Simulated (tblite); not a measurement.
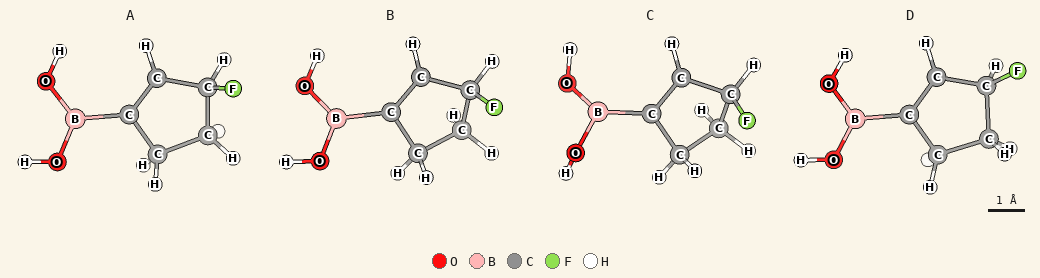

4 geometries from one relaxation of C$_{5}$H$_{8}$BFO$_{2}$, in shuffled order. The picture is a ball-and-stick view, seen face on.

These are results of GFN2-xTB geometry optimisation, gas phase (tblite 0.8.0), not measurements. 

Q: Put them in the order of the run, from the start to the converged end.

A: C, B, A, D. They are steps 0, 24, 85, 124, at +1.942 eV, +0.196 eV, +0.027 eV relative to the last. An H atom moves most after the best rigid fit: 1.85 Å. Largest moves by element: H 1.85 Å, F 1.52 Å, O 1.29 Å, C 0.69 Å, B 0.25 Å. Among the contacts that change: B–O 1.471 → 1.348 Å, B–O 1.480 → 1.361 Å, B–C 1.542 → 1.576 Å, H–O 0.991 → 0.958 Å. Among the angles between lasting bonds that change: F–C–H 115.3° → 104.9°, H–C–H 116.4° → 107.3°, B–O–H 105.9° → 113.9°. Groups turn about B–O by about 75°, B–C by about 60°, B–O by about 55°. Over 124 geometry steps the energy falls by 1.942 eV. The run took 0.83 s on 1 thread of Arm Neoverse V1, on a shared host.
